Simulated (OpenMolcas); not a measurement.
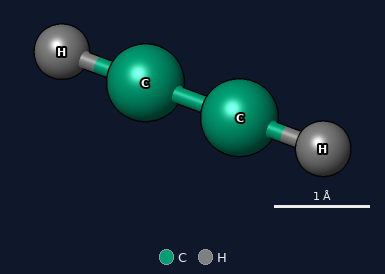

The structure as given in the input (ball-and-stick view, seen at a tilt).

## C$_{2}$H$_{2}$: energy and gradient calculation (part 1 of 4)

System: C$_{2}$H$_{2}$, SMILES C#C.
Method: HF/def2-TZVPPD, RHF (OpenMolcas 26.06).

The geometry comes from this level: PBE0-D4/def2-TZVP.

## What the program printed
```
--- Start Module: gateway ---

                                              &GATEWAY

                       available to each process: 1.9 GB of memory, 1 thread

 Basis Set     1 Label: C.DEF2-TZVPPD
 Basis set is read from library:.
 basistype.tbl is not found

 Basis Set     2 Label: H.DEF2-TZVPPD
 Basis set is read from library:.
 basistype.tbl is not found

++    Symmetry information:
      ---------------------

                    Character Table for C1

                             E
                    a        1  x, y, xy, Rz, z, xz, Ry, yz, Rx, I
--

++    Basis set information:
      ----------------------

      Basis set label: C.DEF2-TZVPPD.........

      Electronic valence basis set:
      ------------------
      Associated Effective Charge   6.000000 au
      Associated Actual Charge      6.000000 au
      Nuclear Model: Point charge

      Shell  nPrim  nBasis  Cartesian Spherical Contaminant
         s      12       6        X
         p       6       3        X
         d       3       3                 X
         f       1       1                 X

      Basis set label: H.DEF2-TZVPPD.........

      Electronic valence basis set:
      ------------------
      Associated Effective Charge   1.000000 au
      Associated Actual Charge      1.000000 au
      Nuclear Model: Point charge

      Shell  nPrim  nBasis  Cartesian Spherical Contaminant
         s       5       3        X
         p       3       3        X
         d       1       1                 X
--

++    Molecular structure info:
      -------------------------

                    ************************************************
                    **** Cartesian Coordinates / bohr, angstrom ****
                    ************************************************

     Center  Label                x              y              z                     x              y              z
        1      C1               0.293852      -1.024421       0.378701              0.155500      -0.542100       0.200400
        2      C2              -0.293852       1.024421      -0.378701             -0.155500       0.542100      -0.200400
        3      H3               0.816740      -2.846872       1.052388              0.432200      -1.506500       0.556900
        4      H4              -0.816740       2.846872      -1.052388             -0.432200       1.506500      -0.556900

                    ***************************************
                    *    InterNuclear Distances / bohr    *
                    ***************************************

               1 C1            2 C2            3 H3            4 H4
    1 C1       0.000000
    2 C2       2.262036        0.000000
    3 H3       2.012112        4.274148        0.000000
    4 H4       4.274148        2.012112        6.286260        0.000000

                    *******************************************
                    *    InterNuclear Distances / angstrom    *
                    *******************************************

               1 C1            2 C2            3 H3            4 H4
    1 C1       0.000000
    2 C2       1.197018        0.000000
    3 H3       1.064764        2.261782        0.000000
    4 H4       2.261782        1.064764        3.326546        0.000000

                    **************************************
                    *    Valence Bond Angles / degree    *
                    **************************************
                          Atom centers                 Phi
                      2 C2       1 C1       3 H3       180.00
                      1 C1       2 C2       4 H4       180.00

           ***************************************************************
           *              Valence Dihedral Angles / degree               *
           ***************************************************************
                    Atom centers                       Phi1     Phi2     Theta
           3 H3       1 C1       2 C2       4 H4        180.00   180.00   180.00
--

            Nuclear Potential Energy             24.84540482 au

--- Stop Module: gateway /rc=_RC_ALL_IS_WELL_ ---

--- Start Module: seward ---

                                              &SEWARD

                       available to each process: 1.9 GB of memory, 1 thread

               SEWARD will generate:
                  Multipole Moment integrals up to order  2
                  Kinetic Energy integrals
                  Nuclear Attraction integrals (point charge)
                  One-Electron Hamiltonian integrals
                  Velocity integrals
                  Orbital angular momentum around ( -0.0000   0.0000  -0.0000 )
                  Velocity quadrupole around ( -0.0000   0.0000  -0.0000 )
                  Two-Electron Repulsion integrals

                   Integrals are discarded if absolute value <: 1.00E-14
                   Integral cutoff threshold is set to       <: 1.00E-16

            Nuclear Potential Energy             24.84540482 au

      Basis set specifications :
      Symmetry species         a
      Basis functions          108

--- Stop Module: seward /rc=_RC_ALL_IS_WELL_ ---
--- Module seward spent 3 seconds ---

--- Start Module: scf ---

                                                &SCF

                       available to each process: 1.9 GB of memory, 1 thread

++    Input section:
      --------------

      Header of the integral files:

      Cartesian coordinates in angstrom:
      -----------------------------------------------------
      No.  Label        X            Y            Z
      -----------------------------------------------------
       1   C1         0.15550000  -0.54210000   0.20040000
       2   C2        -0.15550000   0.54210000  -0.20040000
       3   H3         0.43220000  -1.50650000   0.55690000
       4   H4        -0.43220000   1.50650000  -0.55690000
      -----------------------------------------------------
      Nuclear repulsion energy =   24.84540482
--

++    Orbital specifications:
      -----------------------

      Symmetry species               1
                                     a
      Frozen orbitals                0
      Occupied orbitals              7
      Secondary orbitals           101
      Deleted orbitals               0
      Total number of orbitals     108
      Number of basis functions    108
--

      Molecular charge                           0.000

++    Optimization specifications:
      ----------------------------

      SCF Algorithm: Conventional
      Minimized density differences are used
      Number of density matrices in core                 5
      Maximum number of NDDO SCF iterations            400
      Maximum number of HF SCF iterations              400
      Threshold for SCF energy change             1.00E-10
      Threshold for density matrix                1.00E-07
      Threshold for Fock matrix                   1.00E-07
      Threshold for linear dependence             1.00E-09
      Threshold at which DIIS is turned on        1.50E-01
      Maximum depth in the DIIS procedure                5
      Maximum depth in the BFGS Hessian update          30
      Threshold at which QNR/C2DIIS is turned on  7.50E-02
      Threshold for Norm(delta) (QNR/C2DIIS)      1.00E-05
      All orbitals punched on: SCFORB
--

      Input vectors read from INPORB
      Orbital file label: *Guess orbitals

++ Convergence information
                                   SCF        iterations: Energy and convergence statistics

Iter     Tot. SCF        One-elec.       Two-elec.     Energy      Max Dij or  Max Fij      DNorm      TNorm      AccCon     Time
         Energy          Energy          Energy        Change      Delta Norm                                                in Sec.
   1   -76.702416170  -150.025548581    48.477727589   0.00E+00    1.70E-01*   1.30E-01*    2.99E+00   7.93E+01   None         0.
   2   -76.839290465  -152.418003533    50.733308245  -1.37E-01*   7.02E-02*   3.68E-02*    1.52E+00   8.08E+01   EDIIS        0.
   3   -76.850790084  -151.633990094    49.937795187  -1.15E-02*   1.96E-02*   1.16E-02*    2.77E+00   8.03E+01   c2DIIS       0.
   4   -76.852220308  -151.869105352    50.171480221  -1.43E-03*   8.80E-03*   2.91E-03*    2.15E-01   8.05E+01   QNRc2DIIS    0.
   5   -76.852392073  -151.829100775    50.131303879  -1.72E-04*   5.10E-03*   1.64E-03*    2.68E-02   8.04E+01   QNRc2DIIS    0.
   6   -76.852421061  -151.841298461    50.143472577  -2.90E-05*   3.90E-04*   1.61E-04*    5.66E-03   8.04E+01   QNRc2DIIS    0.
   7   -76.852421512  -151.837658628    50.139832293  -4.51E-07*   8.62E-05*   2.46E-05*    6.72E-04   8.04E+01   QNRc2DIIS    0.
   8   -76.852421525  -151.837692270    50.139865922  -1.31E-08*   6.19E-06    1.83E-06*    1.88E-04   8.04E+01   QNRc2DIIS    0.
   9   -76.852421525  -151.837689578    50.139863230  -6.44E-11    3.42E-07    1.24E-07*    4.31E-05   8.04E+01   QNRc2DIIS    0.
  10   -76.852421525  -151.837690485    50.139864137  -1.85E-13    1.03E-07    3.36E-08     8.22E-06   8.04E+01   QNRc2DIIS    0.

       Convergence after  10 Iterations
--

 *****************************************************************************************************************************
 *                                             SCF/KS-DFT Program, Final results                                             *
 *                                                       Final Results                                                       *
 *****************************************************************************************************************************

::    Total SCF energy                                -76.8524215254
      One-electron energy                            -151.8376904852
      Two-electron energy                              50.1398641367
      Nuclear repulsion energy                         24.8454048231
      Kinetic energy (interpolated)                    76.7142527919
      Virial theorem                                    1.0018010830
      Total spin, S(S+1)                                0.0000000000
      Total spin, S                                     0.0000000000
      Max non-diagonal density matrix element           0.0000000798
      Max non-diagonal Fock matrix element              0.0000000104

      All orbitals with orbital energies smaller than  E(LUMO)+0.5 are printed

++    Molecular orbitals:
      -------------------

      Title: SCF orbitals

      Molecular orbitals for symmetry species 1: a

          Orbital            1         2         3         4         5         6         7         8         9        10
          Energy          -11.2410  -11.2370   -1.0313   -0.7653   -0.6803   -0.4121   -0.4121    0.0724    0.0905    0.1442
          Occ. No.          2.0000    2.0000    2.0000    2.0000    2.0000    2.0000    2.0000    0.0000    0.0000    0.0000

        1 C1     1s         0.3304   -0.3307   -0.0799    0.0512   -0.0021    0.0000    0.0000   -0.0114   -0.0152    0.0000
        2 C1     1s         0.4328   -0.4335   -0.1760    0.1142   -0.0048    0.0000    0.0000   -0.0253   -0.0328    0.0000
        3 C1     1s         0.0148   -0.0132    0.2721   -0.1531   -0.0058   -0.0000   -0.0000    0.0826    0.0059    0.0000
        4 C1     1s        -0.0100   -0.0031    0.2183   -0.6087    0.0633   -0.0001   -0.0000    0.2623    0.5341   -0.0002
        5 C1     1s         0.0130   -0.0921    0.0498    0.1824   -0.0930    0.0001    0.0000    0.4339  -20.6550    0.0048
        6 C1     1s         0.0009   -0.0018    0.0002    0.0016    0.0051   -0.0000   -0.0000   -2.8876   -5.4791   -0.0002
        7 C1     2px        0.0001   -0.0002   -0.0326   -0.0382    0.0743    0.2718    0.0529    0.0079    0.0093    0.1458
        8 C1     2px       -0.0006    0.0002   -0.0178    0.0149    0.0502    0.2494    0.0486   -0.0790   -0.0277    0.2906
        9 C1     2px        0.0009    0.0074   -0.0026    0.0091   -0.0055    0.1250    0.0243    0.1271    1.0283   -2.9005
       10 C1     2py       -0.0004    0.0007    0.1135    0.1330   -0.2589    0.0496    0.1109   -0.0276   -0.0325    0.0266
       11 C1     2py        0.0021   -0.0007    0.0622   -0.0520   -0.1749    0.0455    0.1018    0.2752    0.0965    0.0531
       12 C1     2py       -0.0031   -0.0260    0.0092   -0.0317    0.0190    0.0228    0.0510   -0.4424   -3.5852   -0.5312
       13 C1     2pz        0.0001   -0.0002   -0.0420   -0.0492    0.0957   -0.0768    0.2591    0.0102    0.0120   -0.0412
       14 C1     2pz       -0.0008    0.0003   -0.0230    0.0192    0.0647   -0.0704    0.2377   -0.1017   -0.0357   -0.0821
       15 C1     2pz        0.0011    0.0096   -0.0034    0.0117   -0.0070   -0.0353    0.1191    0.1635    1.3254    0.8199
       16 C1     3d2-      -0.0003    0.0001   -0.0076    0.0049    0.0000    0.0139    0.0011   -0.0029    0.0000   -0.0073
       17 C1     3d2-       0.0003    0.0014   -0.0031    0.0379   -0.0083    0.0165    0.0014    0.0802    0.0009   -0.0293
       18 C1     3d2-      -0.0011    0.0028   -0.0012   -0.0077   -0.0007    0.0036    0.0003    0.5965    0.9255   -1.6843
       19 C1     3d1-      -0.0004    0.0002   -0.0097    0.0063    0.0001   -0.0051    0.0118   -0.0037    0.0001    0.0027
       20 C1     3d1-       0.0004    0.0018   -0.0040    0.0488   -0.0107   -0.0061    0.0140    0.1033    0.0012    0.0108
       21 C1     3d1-      -0.0014    0.0036   -0.0016   -0.0100   -0.0009   -0.0013    0.0031    0.7685    1.1925    0.6216
       22 C1     3d0       -0.0002    0.0001   -0.0061    0.0040    0.0000    0.0027   -0.0090   -0.0024    0.0000   -0.0014
       23 C1     3d0        0.0002    0.0012   -0.0025    0.0309   -0.0067    0.0032   -0.0106    0.0653    0.0008   -0.0056
       24 C1     3d0       -0.0009    0.0023   -0.0010   -0.0063   -0.0006    0.0007   -0.0023    0.4855    0.7534   -0.3214
       25 C1     3d1+       0.0001   -0.0001    0.0028   -0.0018   -0.0000   -0.0042   -0.0051    0.0011   -0.0000    0.0022
       26 C1     3d1+      -0.0001   -0.0005    0.0012   -0.0140    0.0031   -0.0050   -0.0060   -0.0296   -0.0003    0.0089
       27 C1     3d1+       0.0004   -0.0010    0.0004    0.0029    0.0003   -0.0011   -0.0013   -0.2205   -0.3421    0.5131
       28 C1     3d2+      -0.0005    0.0002   -0.0121    0.0079    0.0001   -0.0069   -0.0068   -0.0046    0.0001    0.0036
       29 C1     3d2+       0.0005    0.0023   -0.0050    0.0606   -0.0133   -0.0082   -0.0081    0.1282    0.0015    0.0145
       30 C1     3d2+      -0.0018    0.0045   -0.0019   -0.0124   -0.0011   -0.0018   -0.0018    0.9539    1.4802    0.8340
       31 C1     4f3-      -0.0002   -0.0002   -0.0011   -0.0006    0.0028   -0.0053   -0.0035   -0.0024    0.0010   -0.0090
       32 C1     4f2-       0.0002    0.0002    0.0007    0.0004   -0.0019   -0.0031   -0.0035    0.0016   -0.0007   -0.0053
       33 C1     4f1-      -0.0001   -0.0001   -0.0006   -0.0003    0.0015    0.0017   -0.0069   -0.0013    0.0005    0.0030
       34 C1     4f0        0.0002    0.0002    0.0010    0.0005   -0.0026    0.0007   -0.0023    0.0022   -0.0009    0.0012
       35 C1     4f1+       0.0000    0.0000    0.0002    0.0001   -0.0004   -0.0015    0.0017    0.0004   -0.0002   -0.0026
       36 C1     4f2+       0.0002    0.0003    0.0012    0.0006   -0.0031    0.0035   -0.0031    0.0026   -0.0011    0.0060
       37 C1     4f3+       0.0002    0.0003    0.0012    0.0007   -0.0031   -0.0058    0.0004    0.0026   -0.0011   -0.0099
       38 C2     1s         0.3304    0.3307   -0.0799   -0.0512   -0.0021   -0.0000   -0.0000   -0.0114    0.0152    0.0000
       39 C2     1s         0.4328    0.4335   -0.1760   -0.1142   -0.0048   -0.0000   -0.0000   -0.0253    0.0328    0.0000
       40 C2     1s         0.0148    0.0132    0.2721    0.1531   -0.0058    0.0000    0.0000    0.0826   -0.0059    0.0000
       41 C2     1s        -0.0100    0.0031    0.2183    0.6087    0.0633    0.0001    0.0000    0.2623   -0.5341   -0.0002
       42 C2     1s         0.0130    0.0921    0.0498   -0.1824   -0.0930   -0.0001   -0.0000    0.4339   20.6550    0.0048
       43 C2     1s         0.0009    0.0018    0.0002   -0.0016    0.0051    0.0000    0.0000   -2.8876    5.4791   -0.0002
       44 C2     2px       -0.0001   -0.0002    0.0326   -0.0382   -0.0743    0.2718    0.0529   -0.0079    0.0093   -0.1458
       45 C2     2px        0.0006    0.0002    0.0178    0.0149   -0.0502    0.2494    0.0486    0.0790   -0.0277   -0.2906
       46 C2     2px       -0.0009    0.0074    0.0026    0.0091    0.0055    0.1250    0.0243   -0.1271    1.0283    2.9005
       47 C2     2py        0.0004    0.0007   -0.1135    0.1330    0.2589    0.0496    0.1109    0.0276   -0.0325   -0.0266
       48 C2     2py       -0.0021   -0.0007   -0.0622   -0.0520    0.1749    0.0455    0.1018   -0.2752    0.0965   -0.0531
       49 C2     2py        0.0031   -0.0260   -0.0092   -0.0317   -0.0190    0.0228    0.0510    0.4424   -3.5852    0.5312
       50 C2     2pz       -0.0001   -0.0002    0.0420   -0.0492   -0.0957   -0.0768    0.2591   -0.0102    0.0120    0.0412
       51 C2     2pz        0.0008    0.0003    0.0230    0.0192   -0.0647   -0.0704    0.2377    0.1017   -0.0357    0.0821
       52 C2     2pz       -0.0011    0.0096    0.0034    0.0117    0.0070   -0.0353    0.1191   -0.1635    1.3254   -0.8199
       53 C2     3d2-      -0.0003   -0.0001   -0.0076   -0.0049    0.0000   -0.0139   -0.0011   -0.0029   -0.0000   -0.0073
       54 C2     3d2-       0.0003   -0.0014   -0.0031   -0.0379   -0.0083   -0.0165   -0.0014    0.0802   -0.0009   -0.0293
       55 C2     3d2-      -0.0011   -0.0028   -0.0012    0.0077   -0.0007   -0.0036   -0.0003    0.5965   -0.9255   -1.6843
       56 C2     3d1-      -0.0004   -0.0002   -0.0097   -0.0063    0.0001    0.0051   -0.0118   -0.0037   -0.0001    0.0027
       57 C2     3d1-       0.0004   -0.0018   -0.0040   -0.0488   -0.0107    0.0061   -0.0140    0.1033   -0.0012    0.0108
       58 C2     3d1-      -0.0014   -0.0036   -0.0016    0.0100   -0.0009    0.0013   -0.0031    0.7685   -1.1925    0.6216
       59 C2     3d0       -0.0002   -0.0001   -0.0061   -0.0040    0.0000   -0.0027    0.0090   -0.0024   -0.0000   -0.0014
       60 C2     3d0        0.0002   -0.0012   -0.0025   -0.0309   -0.0067   -0.0032    0.0106    0.0653   -0.0008   -0.0056
       61 C2     3d0       -0.0009   -0.0023   -0.0010    0.0063   -0.0006   -0.0007    0.0023    0.4855   -0.7534   -0.3214
       62 C2     3d1+       0.0001    0.0001    0.0028    0.0018   -0.0000    0.0042    0.0051    0.0011    0.0000    0.0022
       63 C2     3d1+      -0.0001    0.0005    0.0012    0.0140    0.0031    0.0050    0.0060   -0.0296    0.0003    0.0089
       64 C2     3d1+       0.0004    0.0010    0.0004   -0.0029    0.0003    0.0011    0.0013   -0.2205    0.3421    0.5131
       65 C2     3d2+      -0.0005   -0.0002   -0.0121   -0.0079    0.0001    0.0069    0.0068   -0.0046   -0.0001    0.0036
       66 C2     3d2+       0.0005   -0.0023   -0.0050   -0.0606   -0.0133    0.0082    0.0081    0.1282   -0.0015    0.0145
       67 C2     3d2+      -0.0018   -0.0045   -0.0019    0.0124   -0.0011    0.0018    0.0018    0.9539   -1.4802    0.8340
       68 C2     4f3-       0.0002   -0.0002    0.0011   -0.0006   -0.0028   -0.0053   -0.0035    0.0024    0.0010    0.0090
       69 C2     4f2-      -0.0002    0.0002   -0.0007    0.0004    0.0019   -0.0031   -0.0035   -0.0016   -0.0007    0.0053
       70 C2     4f1-       0.0001   -0.0001    0.0006   -0.0003   -0.0015    0.0017   -0.0069    0.0013    0.0005   -0.0030
       71 C2     4f0       -0.0002    0.0002   -0.0010    0.0005    0.0026    0.0007   -0.0023   -0.0022   -0.0009   -0.0012
       72 C2     4f1+      -0.0000    0.0000   -0.0002    0.0001    0.0004   -0.0015    0.0017   -0.0004   -0.0002    0.0026
       73 C2     4f2+      -0.0002    0.0003   -0.0012    0.0006    0.0031    0.0035   -0.0031   -0.0026   -0.0011   -0.0060
       74 C2     4f3+      -0.0002    0.0003   -0.0012    0.0007    0.0031   -0.0058    0.0004   -0.0026   -0.0011    0.0099
```

Time and hardware: the OpenMolcas run behind this (4 atoms in its input) took 11 s on one thread of Arm Neoverse V2. Launch command: `pymolcas job.input > job.log`. The host was shared with other jobs.
